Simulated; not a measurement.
Nudged elastic band of TaH3ClOF3

The run: nudged elastic band of TaH3ClOF3. Method and program: RHF/def2-SVP.

It belongs to a series of runs on one base structure; here: band between the two ends. Figures and captions count atoms from 1; the log counts them from 0 in places.

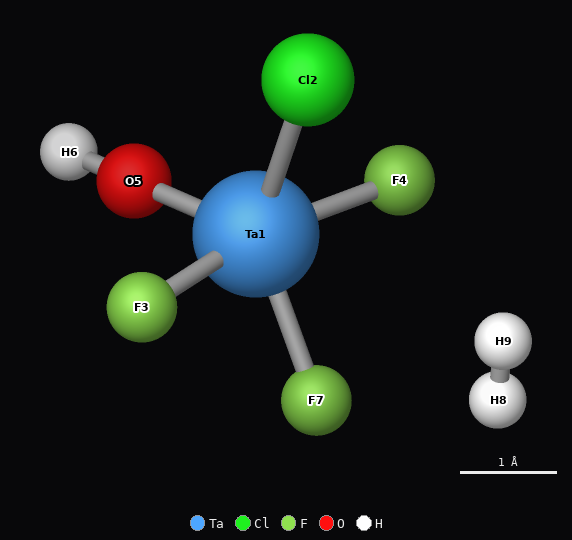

**Figure 1.** The starting structure (ball-and-stick view, seen at a tilt; atoms are numbered from 1 in the order of the input). Sticks mark near contacts.

Input:
```yaml
crystal:
  periodic: [false, false, false]
  atoms:
    - { symbol: Ta, position_ang: [-0.091832, 0.330585, 0.244563] }
    - { symbol: Cl, position_ang: [2.188756, 0.801657, 0.344216] }
    - { symbol: F, position_ang: [-0.115202, 0.315709, 2.127595] }
    - { symbol: F, position_ang: [0.119837, -0.057279, -1.585756] }
    - { symbol: O, position_ang: [-1.137686, 1.8131, 0.03014] }
    - { symbol: H, position_ang: [-1.651815, 2.599974, -0.04908] }
    - { symbol: F, position_ang: [-1.022169, -1.281994, 0.347951] }
    - { symbol: H, position_ang: [1.369288, -2.993938, 0.679826] }
    - { symbol: H, position_ang: [2.046223, -2.678613, 0.689744] }
basis:
  gaussian: { orbitals: def2-SVP }
hamiltonian:
  xc: hf
neb:
  order_check: false
  images: 7
  f_tol: 0.05
  max_iterations: 60
  final_atoms:
    - { symbol: Ta, position_ang: [-0.84630766, -0.44151925, 0.28305099] }
    - { symbol: Cl, position_ang: [3.45108475, 0.47990594, 0.44974006] }
    - { symbol: F, position_ang: [-0.91853885, -0.51016092, 2.16608454] }
    - { symbol: F, position_ang: [-0.64875629, -0.87743867, -1.54096342] }
    - { symbol: O, position_ang: [-0.39201893, 1.33880899, 0.13978191] }
    - { symbol: H, position_ang: [-0.29997871, 2.27229491, 0.05113561] }
    - { symbol: F, position_ang: [-2.57426863, -1.15776989, 0.22829798] }
    - { symbol: H, position_ang: [0.54903179, -1.46958288, 0.48651485] }
    - { symbol: H, position_ang: [3.38515252, -0.78533723, 0.56555648] }
  initial_path:
    images:
      - { positions_ang: [[-0.091832, 0.330585, 0.244563], [2.188756, 0.801657, 0.344216], [-0.115202, 0.315709, 2.127595], [0.119837, -0.057279, -1.585756], [-1.137686, 1.8131, 0.03014], [-1.651815, 2.599974, -0.04908], [-1.022169, -1.281994, 0.347951], [1.369288, -2.993938, 0.679826], [2.046223, -2.678613, 0.689744]] }
      - { positions_ang: [[-0.06532686, 0.24847851, 0.18160648], [2.3494257, 0.60094155, 0.28748334], [-0.10416766, 0.23435087, 2.07590036], [0.11473819, -0.03944885, -1.67315265], [-1.10156857, 1.79798235, 0.01235021], [-1.61575334, 2.41554449, 0.16848836], [-1.00447834, -1.37850975, 0.2459003], [1.18379354, -2.66841147, 0.77781058], [1.94873734, -2.36172671, 0.75281203]] }
      - { positions_ang: [[-0.03882172, 0.16637202, 0.11864996], [2.5100954, 0.40022611, 0.23075067], [-0.09313332, 0.15299274, 2.02420573], [0.10963938, -0.0216187, -1.76054931], [-1.06545113, 1.78286471, -0.00543958], [-1.57969167, 2.23111498, 0.38605672], [-0.98678768, -1.4750255, 0.14384959], [0.99829908, -2.34288494, 0.87579515], [1.85125167, -2.04484042, 0.81588006]] }
      - { positions_ang: [[-0.01231658, 0.08426553, 0.05569344], [2.6707651, 0.19951066, 0.17401801], [-0.08209898, 0.07163461, 1.97251109], [0.10454057, -0.00378855, -1.84794596], [-1.0293337, 1.76774706, -0.02322937], [-1.54363001, 2.04668547, 0.60362508], [-0.96909702, -1.57154124, 0.04179889], [0.81280462, -2.0173584, 0.97377973], [1.75376601, -1.72795414, 0.8789481]] }
      - { positions_ang: [[0.01418856, 0.00215904, -0.00726308], [2.8314348, -0.00120479, 0.11728535], [-0.07106464, -0.00972352, 1.92081645], [0.09944175, 0.01404161, -1.93534262], [-0.99321627, 1.75262942, -0.04101916], [-1.50756835, 1.86225595, 0.82119345], [-0.95140636, -1.66805699, -0.06025182], [0.62731016, -1.69183187, 1.07176431], [1.65628034, -1.41106785, 0.94201613]] }
      - { positions_ang: [[-0.2009355, -0.10876053, 0.06531544], [2.98634729, 0.11907289, 0.20039903], [-0.28293319, -0.13483287, 1.98213348], [-0.08760776, -0.20882846, -1.83674782], [-0.84291693, 1.64917431, 0.00418111], [-1.20567094, 1.96476569, 0.62867899], [-1.35712193, -1.54048522, 0.01188563], [0.60774057, -1.63626962, 0.92545194], [2.08849839, -1.25463519, 0.84790122]] }
      - { positions_ang: [[-0.41605955, -0.2196801, 0.13789395], [3.14125978, 0.23935058, 0.2835127], [-0.49480175, -0.25994222, 2.0434505], [-0.27465727, -0.43169853, -1.73815302], [-0.6926176, 1.5457192, 0.04938138], [-0.90377353, 2.06727543, 0.43616453], [-1.7628375, -1.41291344, 0.08402308], [0.58817098, -1.58070737, 0.77913958], [2.52071643, -1.09820254, 0.75378631]] }
      - { positions_ang: [[-0.63118361, -0.33059968, 0.21047247], [3.29617226, 0.35962826, 0.36662638], [-0.7066703, -0.38505157, 2.10476752], [-0.46170678, -0.6545686, -1.63955822], [-0.54231826, 1.4422641, 0.09458164], [-0.60187612, 2.16978517, 0.24365007], [-2.16855307, -1.28534166, 0.15616053], [0.56860139, -1.52514512, 0.63282722], [2.95293447, -0.94176988, 0.6596714]] }
      - { positions_ang: [[-0.84630766, -0.44151925, 0.28305099], [3.45108475, 0.47990594, 0.44974006], [-0.91853885, -0.51016092, 2.16608454], [-0.64875629, -0.87743867, -1.54096342], [-0.39201893, 1.33880899, 0.13978191], [-0.29997871, 2.27229491, 0.05113561], [-2.57426863, -1.15776989, 0.22829798], [0.54903179, -1.46958288, 0.48651485], [3.38515252, -0.78533723, 0.56555648]] }
```

Run on 2 threads of Intel Xeon (Granite Rapids), 32 GiB of memory available, shared host.

Run as:
```bash
dft run input.yaml --threads 2 --pin off --max-ram 3072MiB --backend cpu --events-out ev --progress --plain --runs-dir out
```

What the program printed:
```
Engine: dft, x86_64-unknown-linux-gnu
Functional definition: HF
  exchange = exact_x
  correlation = 0
1237 factors; integrals over basis functions are off by at most 3.8e-4 eV
mean field evaluation 1: about -24228.0004 eV, gradient 6.3e1 eV
mean field evaluation 2: about -24228.1569 eV, gradient 6.3e1 eV
mean field evaluation 4: about -24235.4773 eV, gradient 2.6e0 eV
mean field evaluation 8: about -24235.5337 eV, gradient 2.7e-1 eV
mean field -24235.53405870 eV, -890.6394492222 hartree, gradient 8.4e-6 eV, S^2 0.000000; 0 other end points of the search recorded, 0 dependent functions left out
the calculation of the forces begins
reference -24235.53405870 eV, -890.6394492222 hartree; 34, 34 occupied and 87, 87 virtual orbitals, 1237 factors
1241 factors; integrals over basis functions are off by at most 1.0e-3 eV
mean field evaluation 16: about -24227.0896 eV, gradient 6.2e1 eV
mean field -24234.45132278 eV, -890.5996594110 hartree, gradient 2.2e-5 eV, S^2 0.000000; 0 other end points of the search recorded, 0 dependent functions left out
[... from here on the field's lines of each further geometry are left out, up to the last ...]
NEB iter   1: max|band force component| = 3.392e1 eV/Å  barrier→ = 7.5501 eV  barrier← = 6.4674 eV  Δτ_max = 0.2000 Å  (362 SCF iters)
NEB iter   2: max|band force component| = 5.047e0 eV/Å  barrier→ = 3.1199 eV  barrier← = 2.0372 eV  Δτ_max = 0.2000 Å  (301 SCF iters)
NEB iter   3: max|band force component| = 2.020e0 eV/Å  barrier→ = 2.4802 eV  barrier← = 1.3975 eV  Δτ_max = 0.2000 Å  (276 SCF iters)
NEB iter   4: max|band force component| = 1.442e0 eV/Å  barrier→ = 2.1604 eV  barrier← = 1.0777 eV  Δτ_max = 0.1985 Å  (273 SCF iters)
NEB iter   5: max|band force component| = 1.018e0 eV/Å  barrier→ = 1.9055 eV  barrier← = 0.8228 eV  Δτ_max = 0.2000 Å  (273 SCF iters)
NEB iter   6: max|band force component| = 1.522e0 eV/Å  barrier→ = 1.8632 eV  barrier← = 0.7804 eV  Δτ_max = 0.1013 Å  (273 SCF iters)
NEB iter   7: max|band force component| = 6.128e-1 eV/Å  barrier→ = 1.7435 eV  barrier← = 0.6608 eV  Δτ_max = 0.2000 Å  (272 SCF iters)
NEB iter   8: max|band force component| = 4.913e-1 eV/Å  barrier→ = 1.5940 eV  barrier← = 0.5112 eV  CI = image 5  Δτ_max = 0.2000 Å  (273 SCF iters)
NEB iter   9: max|band force component| = 1.035e0 eV/Å  barrier→ = 1.8052 eV  barrier← = 0.7224 eV  CI = image 5  Δτ_max = 0.1011 Å  (274 SCF iters)
NEB iter  10: max|band force component| = 7.607e-1 eV/Å  barrier→ = 1.8551 eV  barrier← = 0.7724 eV  CI = image 5  Δτ_max = 0.2000 Å  (274 SCF iters)
NEB iter  11: max|band force component| = 5.038e-1 eV/Å  barrier→ = 1.9615 eV  barrier← = 0.8788 eV  CI = image 5  Δτ_max = 0.1960 Å  (279 SCF iters)
NEB iter  12: max|band force component| = 1.031e0 eV/Å  barrier→ = 1.8887 eV  barrier← = 0.8060 eV  CI = image 5  Δτ_max = 0.0998 Å  (272 SCF iters)
NEB iter  13: max|band force component| = 7.415e-1 eV/Å  barrier→ = 1.8819 eV  barrier← = 0.7992 eV  CI = image 5  Δτ_max = 0.0977 Å  (274 SCF iters)
NEB iter  14: max|band force component| = 3.054e-1 eV/Å  barrier→ = 1.8526 eV  barrier← = 0.7698 eV  CI = image 5  Δτ_max = 0.1925 Å  (274 SCF iters)
NEB iter  15: max|band force component| = 8.418e-1 eV/Å  barrier→ = 1.8478 eV  barrier← = 0.7651 eV  CI = image 5  Δτ_max = 0.1004 Å  (273 SCF iters)
NEB iter  16: max|band force component| = 3.996e-1 eV/Å  barrier→ = 1.8432 eV  barrier← = 0.7604 eV  CI = image 5  Δτ_max = 0.0848 Å  (276 SCF iters)
NEB iter  17: max|band force component| = 9.339e-2 eV/Å  barrier→ = 1.8408 eV  barrier← = 0.7581 eV  CI = image 5  Δτ_max = 0.0546 Å  (276 SCF iters)
NEB iter  18: max|band force component| = 1.526e-1 eV/Å  barrier→ = 1.8402 eV  barrier← = 0.7575 eV  CI = image 5  Δτ_max = 0.0272 Å  (277 SCF iters)
NEB iter  19: max|band force component| = 1.163e-1 eV/Å  barrier→ = 1.8387 eV  barrier← = 0.7560 eV  CI = image 5  Δτ_max = 0.0272 Å  (279 SCF iters)
NEB iter  20: max|band force component| = 8.444e-2 eV/Å  barrier→ = 1.8379 eV  barrier← = 0.7552 eV  CI = image 5  Δτ_max = 0.0272 Å  (280 SCF iters)
NEB iter  21: max|band force component| = 7.517e-2 eV/Å  barrier→ = 1.8373 eV  barrier← = 0.7546 eV  CI = image 5  Δτ_max = 0.0274 Å  (281 SCF iters)
the calculation of the forces begins
reference -24234.40748194 eV, -890.5980482898 hartree; 34, 34 occupied and 87, 87 virtual orbitals, 1242 factors
1240 factors; integrals over basis functions are off by at most 1.2e-3 eV
mean field -24233.69683059 eV, -890.5719323346 hartree, gradient 1.7e-5 eV, S^2 0.000000; 1 other end points of the search recorded, 0 dependent functions left out
the calculation of the forces begins
reference -24233.69683059 eV, -890.5719323346 hartree; 34, 34 occupied and 87, 87 virtual orbitals, 1240 factors
NEB iter  22: max|band force component| = 4.652e-2 eV/Å  barrier→ = 1.8372 eV  barrier← = 0.7545 eV  CI = image 5  Δτ_max = 0.0000 Å  (569 SCF iters)
```

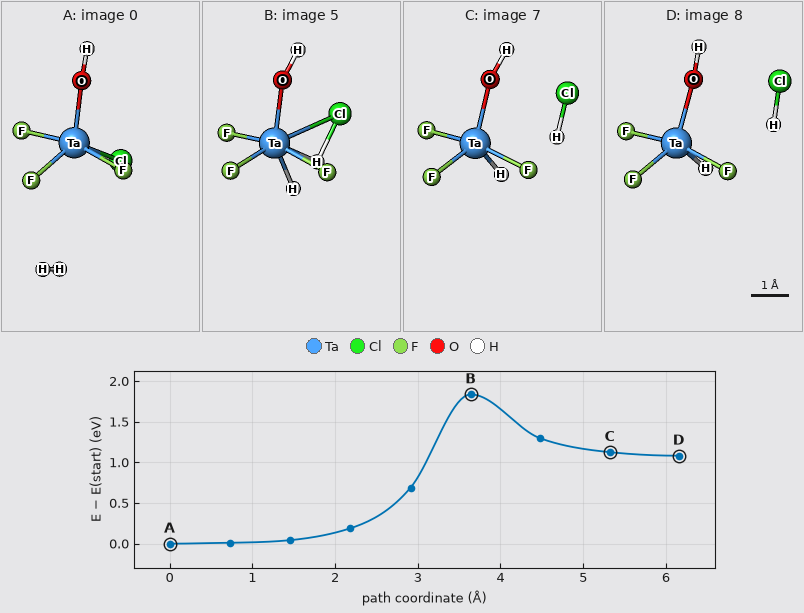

**Figure 2.** Images of the last band (counted from 0; ball-and-stick, seen at a tilt) above the energy along the path; the line is a cubic interpolation that uses the forces. The highest image is number 5, 1.837 eV above the start and 0.754 eV above the end (the climbing image); the end lies 1.083 eV above the start. The path is 6.16 Å long. The band converged in 22 iterations.

```
Total energy: -24233.69683059 eV, -890.5719323346 hartree
Atom 0 at    -0.292304    -0.399350     0.245969 Å, force    -0.023855     0.014445    -0.006219 eV/Å
Atom 1 at     2.236050     0.612934     0.605519 Å, force    -0.000030    -0.002633    -0.002590 eV/Å
Atom 2 at    -0.325147    -0.656122     2.106115 Å, force    -0.001209    -0.001632     0.003281 eV/Å
Atom 3 at     0.193232    -0.661244    -1.549324 Å, force     0.001826    -0.001885    -0.000221 eV/Å
Atom 4 at    -0.733512     1.397522     0.180296 Å, force     0.001939    -0.012094     0.003355 eV/Å
Atom 5 at    -0.422876     2.290061     0.225221 Å, force    -0.002884     0.002249    -0.001576 eV/Å
Atom 6 at    -1.893266    -1.302313     0.020249 Å, force     0.006554     0.004540     0.000980 eV/Å
Atom 7 at     1.114140    -1.625754     0.447374 Å, force     0.004471     0.007209    -0.001484 eV/Å
Atom 8 at     1.829082    -0.806533     0.547780 Å, force     0.013189    -0.010199     0.004473 eV/Å
Dipole moment:     0.097994     0.378601     0.013934 e Å
this run last wrote the band of iteration 22 to [file]
```

The last band as extended XYZ (Å, eV, eV/Å):
```
9
Properties=species:S:1:pos:R:3:forces:R:3 image=0 energy=-24235.53406
Ta   -0.0918    0.3306    0.2446   -0.0124  -0.0101   0.0019
Cl    2.1888    0.8017    0.3442    0.0046   0.0033  -0.0044
F    -0.1152    0.3157    2.1276   -0.0020   0.0013   0.0015
F     0.1198   -0.0573   -1.5858    0.0046   0.0024  -0.0019
O    -1.1377    1.8131    0.0301    0.0228   0.0044   0.0040
H    -1.6518    2.6000   -0.0491   -0.0169   0.0033  -0.0028
F    -1.0222   -1.2820    0.3480   -0.0011  -0.0026   0.0017
H     1.3693   -2.9939    0.6798   -0.0018  -0.0017  -0.0001
H     2.0462   -2.6786    0.6897    0.0021  -0.0005   0.0002
9
Properties=species:S:1:pos:R:3:forces:R:3 image=1 energy=-24235.52232
Ta   -0.0458    0.2370    0.2675    0.0147  -0.0077   0.0024
Cl    2.1922    0.9468    0.3514   -0.0016  -0.0139   0.0000
F     0.0529    0.0209    2.1286   -0.0096   0.0103   0.0082
F     0.2859   -0.2801   -1.5057   -0.0028   0.0098  -0.0071
O    -1.0734    1.7288    0.0780   -0.0083  -0.0010  -0.0143
H    -1.5765    2.5141   -0.0666   -0.0020   0.0078   0.0083
F    -1.2047   -1.2331    0.3127    0.0078  -0.0063   0.0049
H     1.2097   -2.7202    0.6079   -0.0003   0.0033  -0.0001
H     1.8652   -2.3650    0.6555    0.0021  -0.0023  -0.0022
9
Properties=species:S:1:pos:R:3:forces:R:3 image=2 energy=-24235.49070
Ta   -0.0765    0.0969    0.2772    0.0130   0.0339  -0.0131
Cl    2.1082    0.9818    0.4223    0.0161  -0.0072   0.0005
F     0.0296   -0.2537    2.1129    0.0055   0.0196   0.0065
F     0.3591   -0.4845   -1.4486    0.0077   0.0250   0.0045
O    -1.0498    1.6282    0.0884    0.0114   0.0074  -0.0047
H    -1.2597    2.5443   -0.0060   -0.0647   0.0042  -0.0028
F    -1.4021   -1.2318    0.2394    0.0254  -0.0069   0.0056
H     1.2015   -2.4398    0.5373   -0.0150  -0.0292   0.0002
H     1.7951   -1.9922    0.6062    0.0007  -0.0466   0.0033
9
Properties=species:S:1:pos:R:3:forces:R:3 image=3 energy=-24235.34468
Ta   -0.1386   -0.0369    0.2689    0.0219   0.0954  -0.0044
Cl    1.9997    0.9781    0.5167   -0.0123   0.0427  -0.0023
F    -0.1059   -0.4939    2.0827    0.0524   0.0552  -0.0008
F     0.3583   -0.6073   -1.4424    0.0471   0.0584   0.0157
O    -1.0279    1.5603    0.1015   -0.0391   0.0125  -0.0095
H    -0.8441    2.4892    0.0903   -0.1405   0.0793  -0.0195
F    -1.5876   -1.2211    0.1160    0.0632   0.0121   0.0079
H     1.2642   -2.1744    0.5223   -0.0093  -0.1633   0.0042
H     1.7873   -1.6448    0.5733    0.0166  -0.1924   0.0085
9
Properties=species:S:1:pos:R:3:forces:R:3 image=4 energy=-24234.84467
Ta   -0.1825   -0.2007    0.2505    0.1882   0.3777   0.0202
Cl    1.9997    0.8870    0.6345   -0.3706   0.3949  -0.0600
F    -0.2816   -0.6868    2.0566    0.1383  -0.0074  -0.0432
F     0.3234   -0.6487   -1.4970    0.1120  -0.0038   0.1037
O    -0.9185    1.4704    0.1431   -0.2689   0.1826  -0.0448
H    -0.5744    2.3511    0.2095   -0.1466   0.1507  -0.0227
F    -1.7057   -1.2700   -0.0202    0.2641   0.1735   0.0464
H     1.2909   -1.8258    0.4834    0.2450  -0.4203   0.0371
H     1.7541   -1.2274    0.5689   -0.1616  -0.8480  -0.0367
9
Properties=species:S:1:pos:R:3:forces:R:3 image=5 energy=-24233.69683
Ta   -0.2923   -0.3993    0.2460   -0.0239   0.0144  -0.0062
Cl    2.2361    0.6129    0.6055    0.0000  -0.0026  -0.0026
F    -0.3251   -0.6561    2.1061   -0.0012  -0.0016   0.0033
F     0.1932   -0.6612   -1.5493    0.0018  -0.0019  -0.0002
O    -0.7335    1.3975    0.1803    0.0019  -0.0121   0.0034
H    -0.4229    2.2901    0.2252   -0.0029   0.0022  -0.0016
F    -1.8933   -1.3023    0.0202    0.0066   0.0045   0.0010
H     1.1141   -1.6258    0.4474    0.0045   0.0072  -0.0015
H     1.8291   -0.8065    0.5478    0.0132  -0.0102   0.0045
9
Properties=species:S:1:pos:R:3:forces:R:3 image=6 energy=-24234.23685
Ta   -0.5178   -0.4625    0.2505   -0.1447  -0.0412  -0.0150
Cl    2.5472    0.5394    0.5598    0.1120   0.0208   0.0117
F    -0.4616   -0.5366    2.1347   -0.0696   0.0191  -0.0081
F    -0.0360   -0.6755   -1.5616   -0.0677   0.0152  -0.0007
O    -0.6233    1.3992    0.1661    0.0147  -0.0264  -0.0061
H    -0.2081    2.2470    0.1575    0.0363  -0.0361   0.0125
F    -2.1677   -1.2821    0.0907   -0.0801  -0.0399  -0.0063
H     0.7728   -1.6484    0.4443   -0.0959   0.0186  -0.0184
H     2.3997   -0.7313    0.5871    0.2951   0.0699   0.0304
9
Properties=species:S:1:pos:R:3:forces:R:3 image=7 energy=-24234.40748
Ta   -0.6985   -0.4626    0.2481   -0.0517  -0.0111   0.0062
Cl    3.0035    0.5372    0.4913    0.0499   0.0248   0.0036
F    -0.7037   -0.5132    2.1346   -0.0369  -0.0058  -0.0189
F    -0.3959   -0.8423   -1.5737   -0.0320  -0.0157   0.0076
O    -0.4809    1.3681    0.1081   -0.0187  -0.0122   0.0148
H    -0.1397    2.2423    0.1956    0.0300   0.0046  -0.0055
F    -2.3976   -1.2219    0.1774   -0.0288  -0.0017  -0.0029
H     0.6665   -1.5350    0.4633    0.0175   0.0253  -0.0129
H     2.8517   -0.7233    0.5844    0.0708  -0.0081   0.0080
9
Properties=species:S:1:pos:R:3:forces:R:3 image=8 energy=-24234.45132
Ta   -0.8463   -0.4415    0.2831    0.0153   0.0138  -0.0007
Cl    3.4511    0.4799    0.4497    0.0003   0.0026  -0.0001
F    -0.9185   -0.5102    2.1661    0.0013  -0.0012  -0.0119
F    -0.6488   -0.8774   -1.5410   -0.0007   0.0006   0.0126
O    -0.3920    1.3388    0.1398   -0.0091  -0.0096   0.0009
H    -0.3000    2.2723    0.0511    0.0024  -0.0019   0.0002
F    -2.5743   -1.1578    0.2283   -0.0051  -0.0043  -0.0005
H     0.5490   -1.4696    0.4865   -0.0042   0.0050  -0.0009
H     3.3852   -0.7853    0.5656   -0.0001  -0.0051   0.0002
```

Key numbers:

```tsv
quantity	value
outcome	converged
highest image above the start	1.837 eV
highest image above the end	0.754 eV
wall time	3.9 min (CPU time 7.4 min)
peak memory	0.3 GiB
```

Whether the highest image is a saddle point, and of what order, was not checked.
